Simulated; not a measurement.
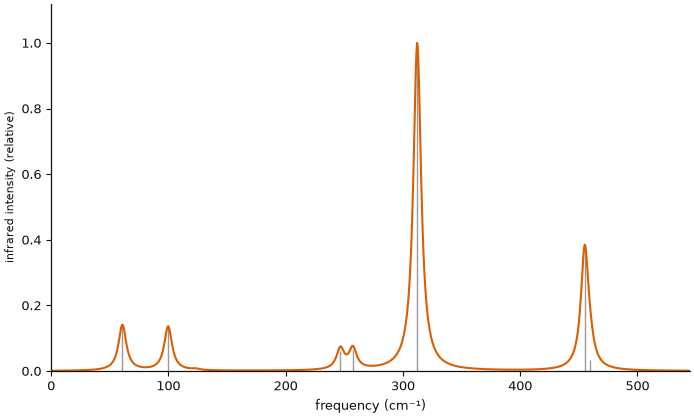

The picture above shows the infrared spectrum of the zone-centre phonons for ZnS₃, space group P-42_1m (No. 113) (cell built by us, not taken from a database). Lines are broadened by Lorentzians of 8 cm⁻¹ full width; the spectrum is scaled to its strongest line. These are zero-field (TO) frequencies; inactive modes don't show.

Structure:
```
Zn S
1.0
     5.31834    0.00000    0.00000
     0.00000    5.31834    0.00000
     0.00000    0.00000    7.20084
Zn S
2 6
Direct
  0.50000 0.50000 0.00000
  0.00000 0.00000 0.00000
  0.72985 0.77015 0.81592
  0.77015 0.27015 0.18408
  0.50000 0.00000 0.65747
  0.00000 0.50000 0.34253
  0.27015 0.22985 0.81592
  0.22985 0.72985 0.18408
```

Method: infrared-active and silent optical phonons at the zone centre of an insulator with atoms at rest in the given cell, intensity summed over the level, zero macroscopic field, imaginary frequencies are negative, field response on a mesh refined by the program; PAW. Level: PBEsol, no spin polarisation.

- wave cutoff: 420 eV
- k mesh: 6×6×4
- occupations: fixed
- pressure: 0 GPa

### Which are the strongest infrared lines?

The strongest infrared line is at 312.2 cm⁻¹, followed by 455.1 (37 % of it), 60.8 (14 % of it) and 99.8 (13 % of it).

The computed values:

```csv
frequency (cm⁻¹),degeneracy,infrared ((D/Å)²/amu)
60.8,2,1.22
91.5,1,0
99.8,2,1.18
123.2,2,0.031
181.9,1,0
212.2,1,0
245.9,2,0.005
246.7,1,0.544
257.3,1,0.554
312.2,2,8.71
315.0,1,0
346.9,1,0
455.1,2,3.22
459.6,1,0.291
465.2,1,0
```

The PBEsol phonon run behind this needed 1.7 min of wall time on 4 threads of virtual AMD Turin (Zen 5), with a peak memory of 2.7 GiB. The command was `dft run input.yaml --threads 4 --pin off --max-ram 12288MiB --backend cpu --events-out ev --progress --plain --runs-dir out`. The host was shared with other jobs. The program was a development build.
